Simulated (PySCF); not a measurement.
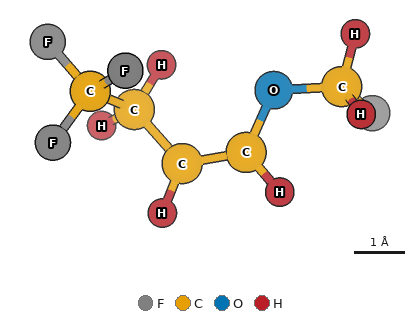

*The input geometry (ball-and-stick view, seen at a tilt).*

**NMR shielding calculation of C5H6F4O**

- system: C5H6F4O
- method: GIAO wB97X/pcSseg-1 NMR shielding, non-relativistic, gas phase (PySCF 2.14.0)

The geometry comes from this level: GFN2-xTB. It belongs to a series of runs on one base structure; here: wB97X/pcSseg-1; level_shift 0.2. Figures and captions count atoms from 1; the log counts them from 0 in places.

The program's output:
```
final grid: 145896 points
cycle   1  E = -668.1848365171  dE =  2.011e+00  |g| = 1.317e+00  |ddm| = 3.385e+00
cycle   2  E = -668.3672642000  dE = -1.824e-01  |g| = 1.057e+00  |ddm| = 1.108e+00
cycle   3  E = -668.5162548542  dE = -1.490e-01  |g| = 1.430e-01  |ddm| = 3.688e-01
cycle   4  E = -668.5203003459  dE = -4.045e-03  |g| = 3.067e-02  |ddm| = 9.646e-02
cycle   5  E = -668.5205699053  dE = -2.696e-04  |g| = 8.624e-03  |ddm| = 4.048e-02
cycle   6  E = -668.5205973988  dE = -2.749e-05  |g| = 3.628e-03  |ddm| = 1.400e-02
cycle   7  E = -668.5206020913  dE = -4.692e-06  |g| = 1.072e-03  |ddm| = 5.705e-03
cycle   8  E = -668.5206027218  dE = -6.305e-07  |g| = 4.562e-04  |ddm| = 2.404e-03
cycle   9  E = -668.5206028215  dE = -9.970e-08  |g| = 1.324e-04  |ddm| = 9.486e-04
cycle  10  E = -668.5206028328  dE = -1.135e-08  |g| = 5.348e-05  |ddm| = 3.422e-04
cycle  11  E = -668.5206028345  dE = -1.659e-09  |g| = 2.062e-05  |ddm| = 1.361e-04
cycle  12  E = -668.5206028347  dE = -2.663e-10  |g| = 8.262e-06  |ddm| = 5.461e-05
level shift removed, Fock matrix diagonalised once more
converged SCF energy = -668.5206028347

GIAO shielding tensors (ppm)
atom      isotropic    diamagn.    paramagn.     s11        s22        s33       span
  0 F      344.225     471.581    -127.356    232.399    357.991    442.286    209.887
  1 C       83.894     236.357    -152.463     62.561     82.352    106.770     44.209
  2 O      190.879     401.726    -210.846    121.496    150.589    300.554    179.058
  3 C       32.253     254.368    -222.115    -72.487     71.820     97.424    169.911
  4 C       82.615     258.721    -176.106    -20.733    105.068    163.510    184.243
  5 C      155.497     249.821     -94.324    134.887    150.816    180.787     45.900
  6 C       54.750     244.362    -189.612     51.644     53.061     59.545      7.900
  7 F      259.486     478.020    -218.534    174.182    260.858    343.418    169.236
  8 F      260.960     473.236    -212.276    173.896    263.010    345.973    172.077
  9 F      255.538     470.135    -214.597    164.454    254.205    347.955    183.501
 10 H       26.002      27.196      -1.194     21.555     26.382     30.068      8.512
 11 H       26.127      27.564      -1.438     21.901     26.770     29.709      7.807
 12 H       25.110      31.764      -6.655     22.706     24.402     28.220      5.515
 13 H       26.733      32.221      -5.488     23.762     27.347     29.090      5.328
 14 H       29.316      28.963       0.353     25.212     27.994     34.741      9.529
 15 H       28.274      31.805      -3.532     23.904     28.725     32.192      8.288
```

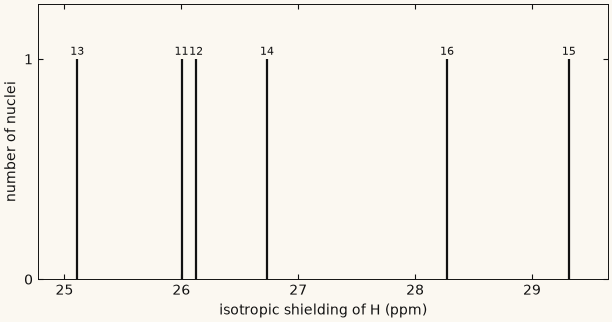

*Isotropic shieldings of the hydrogen nuclei in this fixed geometry, labelled by atom number; shielding grows to the right, so chemical shift grows to the left.*

The least shielded is H13 (25.1 ppm), the most shielded H15 (29.3 ppm).

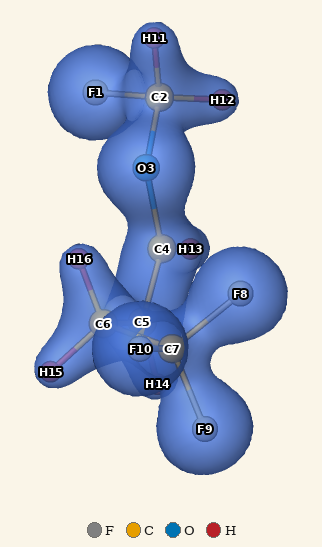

*Isosurface of the total electron density at 1 e/Å³ (blue), seen at an oblique angle.*

At this value the surface is in one piece. On the grid the lowest density along these lines, outside the cores, is 2.3 e/Å³ (C–C, 1.32 Å), 1.9 e/Å³ (C–F, 1.34 Å), 2 e/Å³ (C–O, 1.37 Å) and 1.9 e/Å³ (C–H, 1.08 Å).

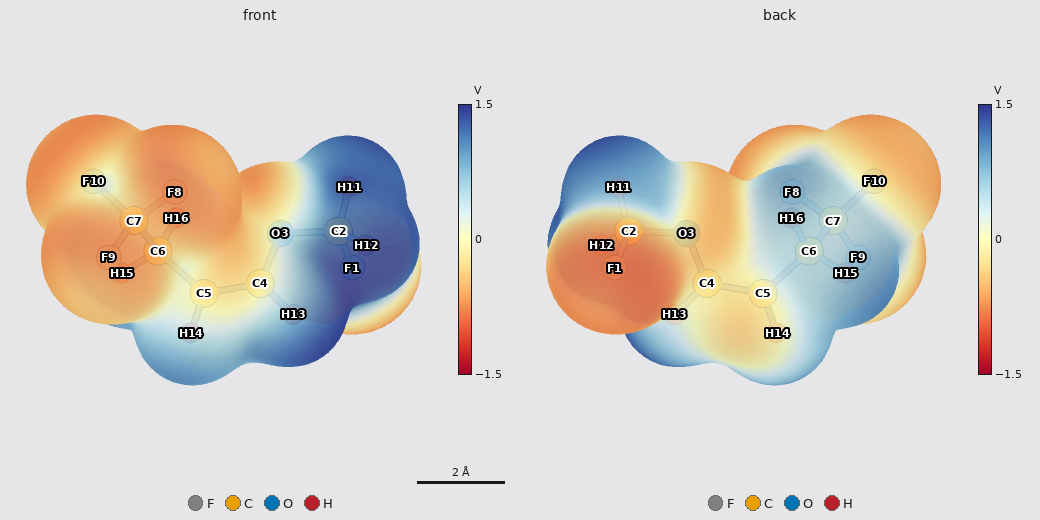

*The molecular electrostatic potential painted on the density surface at 0.002 e/bohr³, seen at a tilt and from behind; red is negative and blue positive.*

A positive charge is drawn to the negative regions and a negative charge to the positive ones.

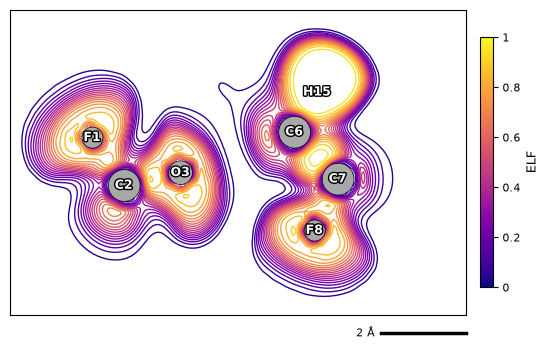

*Electron localisation function on the plane of atoms C6, C7 and F8. Grey discs, where drawn, cover atomic cores.*

Atoms in the plane: F, C, O and H. C–F (1.34 Å): the ELF peaks at about 0.85 between the atoms, which marks a shared but strongly polarised pair. C–O (1.37 Å): the ELF peaks at about 0.90 between the atoms (a polar covalent bond).

This output came from the following input.

Input:
```
{"job": {"kind": "nmr", "xc": "wB97X", "basis": "pcSseg-1", "pop": true, "scf": {"level_shift": 0.2}}, "charge": 0, "multiplicity": 1}
F      3.382934    -0.987139     0.012822
C      2.771406     0.238674    -0.089232
O      1.421247     0.096247    -0.271883
C      0.701995    -0.337459     0.811939
C     -0.581402    -0.654904     0.724497
C     -1.364227    -0.546232    -0.549902
C     -2.268657     0.673511    -0.510457
F     -1.588207     1.814070    -0.331281
F     -3.173121     0.610867     0.479465
F     -2.965472     0.820426    -1.649464
H      3.178540     0.729930    -0.979147
H      3.031152     0.785339     0.831704
H      1.248355    -0.417417     1.743277
H     -1.112049    -0.968730     1.607469
H     -2.001713    -1.419960    -0.698957
H     -0.688380    -0.428280    -1.397492
```

The first line tells a small driver script what to run in PySCF; the rest is the geometry in Å.

Launch command:
```bash
OMP_NUM_THREADS=1 python <driver script> task.json out
```

Key numbers:

| quantity | value |
| --- | --- |
| outcome | converged |
| total energy | −668.520603 hartree |
| HOMO | −9.71 eV |
| LUMO | 2.30 eV |
| dipole moment | 2.08 D |
| isotropic shielding, F | 255.5 to 344.2 ppm |
| isotropic shielding, C | 32.3 to 155.5 ppm |
| isotropic shielding, O | 190.9 ppm |
| isotropic shielding, H | 25.1 to 29.3 ppm |
| hardware | 1 CPU thread, shared host |
| wall time | 81 s |
| peak memory | 1 GiB |

Notes:

Settings chosen away from the usual ones: wB97X/pcSseg-1; level_shift 0.2.

Hardware: one thread of Arm Neoverse N1. The machine was shared with other jobs.
